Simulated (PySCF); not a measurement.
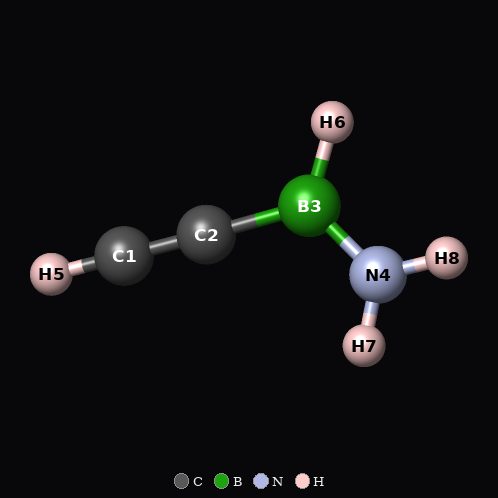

The computed structure is the end point of a PBE0-D3(BJ)/def2-SVP optimisation. No frequency run is at hand to confirm it as a minimum. Properties computed with B3LYP/6-31G* indirect spin-spin coupling, non-relativistic, gas phase (PySCF 2.14.0). Isotopes: 11B, 13C, 1H, 15N.

Give the spin–spin coupling constants of these pairs, with the number of bonds between them: B3/N4, C2/H5, C2/H6, H7/H8, C1/H6, B3/H5.

| pair | bonds apart | J (Hz) |
| --- | --- | --- |
| B3, N4 | 1 | −34.3 |
| C2, H5 | 2 | 31.4 |
| C2, H6 | 2 | 6.0 |
| H7, H8 | 2 | −1.9 |
| C1, H6 | 3 | 4.5 |
| B3, H5 | 3 | 2.8 |

The B3LYP/6-31G* indirect spin-spin coupling run behind this (8 atoms in its input) took 4 s on one thread of Arm Neoverse V1, with a peak memory of 0.46 GiB. The host was shared with other jobs.
